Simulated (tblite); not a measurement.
# Polarizability calculation, with input and output: Si3NH8F

- system: Si3NH8F
- method: GFN2-xTB, R-SCC (tblite 0.8.0)

The geometry comes from this level: PBE0-D4/def2-TZVP.

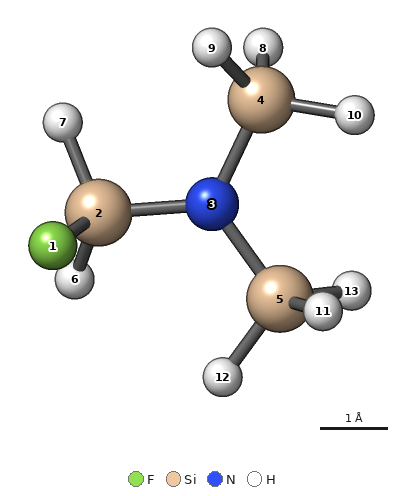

Fig. 1: The structure as given in the input (ball-and-stick view, seen on its broad side; atoms are numbered from 1 in the order of the input).

### Results in brief

```csv
quantity,value
outcome,converged
total energy,−17.063445 hartree
basis functions,43
largest force,1.203 eV/Å
HOMO,−10.50 eV
LUMO,−5.69 eV
dipole moment,1.34 D
hardware,"1 thread of Intel Xeon @ 2.50GHz (Skylake/Cascade Lake), 189 GiB of memory available, shared host"
wall time,0.98 s
peak memory,0.068 GiB
```

### Input (calc.py)
```python
import json
import numpy as np
from tblite.interface import Calculator
from tblite.library import ffi
from tblite.interface import symbols_to_numbers

symbols = list(map(str, np.loadtxt("geom.xyz", skiprows=2, usecols=0, dtype=str, ndmin=1)))
numbers = np.array(symbols_to_numbers(symbols))
positions = np.loadtxt("geom.xyz", skiprows=2, usecols=(1, 2, 3), ndmin=2) / 0.5291772

def dipole(field):
    calculator = Calculator("GFN2-xTB", numbers, positions, charge=0, uhf=0)
    calculator.set("verbosity", 0)
    calculator.set("accuracy", 0.01)
    calculator.add("electric-field", ffi.new("double[3]", list(field)))
    return calculator.singlepoint()

F = 0.001  # field step, atomic units
wfn = dipole([0.0, 0.0, 0.0])
alpha = np.array([(dipole(F * v).get('dipole') - dipole(-F * v).get('dipole')) / (2 * F) for v in np.eye(3)])
print(f"E = {wfn.get('energy'):.8f} Eh")
print("polarizability tensor (bohr^3)")
for row in alpha:
    print("".join(f"{v:12.4f}" for v in row))
w = np.linalg.eigvalsh((alpha + alpha.T) / 2)
print("principal values", np.round(w, 3), " isotropic %.3f" % w.mean())
out = {k: np.asarray(wfn.get(k)).tolist() for k in ("energy", "gradient", "charges", "dipole", "orbital-energies", "orbital-occupations")}
out.update(symbols=symbols, positions=(positions * 0.529177210903).tolist(), alpha=alpha.tolist())
json.dump(out, open("results.json", "w"))
```

### File geom.xyz
```
13

F      1.161000     2.228700     1.060200
Si     1.129300     1.289600    -0.233400
N      0.012100     0.005300    -0.039700
Si     0.584500    -1.592700     0.360700
Si    -1.705300     0.271600    -0.172300
H      0.748600     2.160600    -1.365900
H      2.482600     0.705200    -0.385600
H      1.209400    -2.256300    -0.812700
H      1.582100    -1.529300     1.458500
H     -0.593800    -2.388700     0.794100
H     -2.384200     0.050400     1.129900
H     -1.909000     1.676900    -0.607500
H     -2.296800    -0.656100    -1.171600
```

Launched with:
```bash
python calc.py
```

### The program's output
```
E = -17.06344464 Eh
polarizability tensor (bohr^3)
     85.8243     -0.6974      0.9892
     -0.6974     84.6940     -3.8444
      0.9892     -3.8445     68.8984
principal values [67.976 84.809 86.632]  isotropic 79.806
```

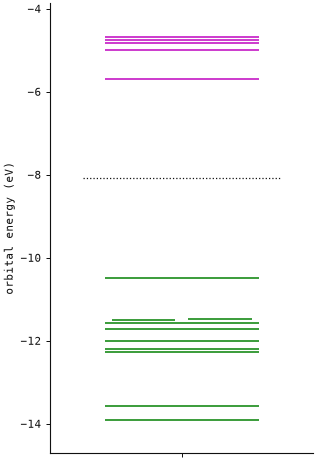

Fig. 2: Orbital energies near the frontier; the dotted line parts filled from empty levels, and levels within 0.02 eV of each other stand side by side. Highest filled −10.50 eV, lowest empty −5.69 eV, 4.81 eV apart.

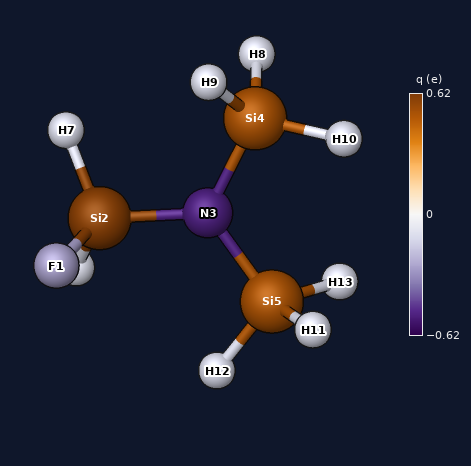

Fig. 3: Mulliken charges, as the colour of each atom (ball-and-stick view, seen at a tilt; atoms are numbered from 1 in the order of the input). By element: F −0.27, Si +0.51 to +0.59, N −0.50 and H −0.12 to −0.09 e.
